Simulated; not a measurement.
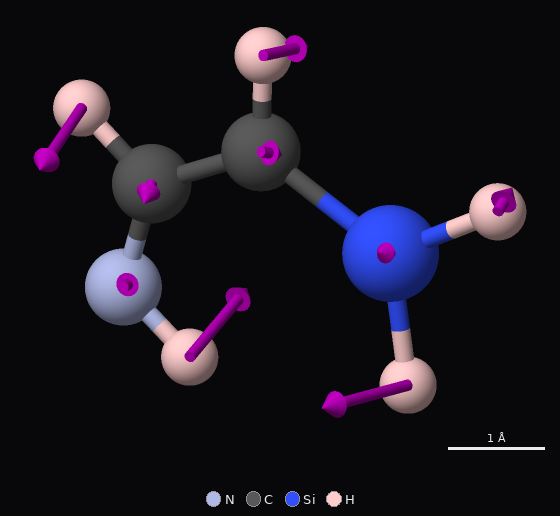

This is a relaxation of C$_{2}$H$_{5}$NSi. The starting structure is drawn; purple arrows show the displacements, magnified 3 times. The two geometries are superimposed by the best rigid fit.

A ball-and-stick model, seen at a tilt.

Computed with RKS PBE0-D4/def2-TZVP. Settings: force threshold 0.005 eV/Å; at most 200 steps.

> Which element moves most?

Hydrogen: up to 0.51 Å, against 0.11 Å for carbon.

> Describe the change and its energy.

The atom that moves furthest after the best rigid fit is an H atom (0.51 Å). By element the largest moves are H 0.51 Å, C 0.11 Å, N 0.10 Å, Si 0.08 Å. Among the contacts that change: C–Si 1.772 → 1.714 Å, C–C 1.434 → 1.456 Å, H–Si 1.457 → 1.476 Å, C–H 1.088 → 1.095 Å. Bond angles that change, for instance: H–Si–H 110.4° → 115.6°, C–Si–H 127.4° → 123.1°, C–N–H 113.8° → 110.5°. Among other motions, groups turn about C–C by about 30°. The energy falls by 9.83 kJ/mol in 21 accepted moves (25 points after the start). Largest force component: 1.7 eV/Å at the start, 0.0027 eV/Å at the end. The line search rejected the trial steps at points 12, 13, 18, 20 of the run, counted from 0. The forces were under the threshold at step 8 (counted from 0), but the run went on from there. Cost: 90 s on 2 threads of Arm Neoverse V2 (shared host).
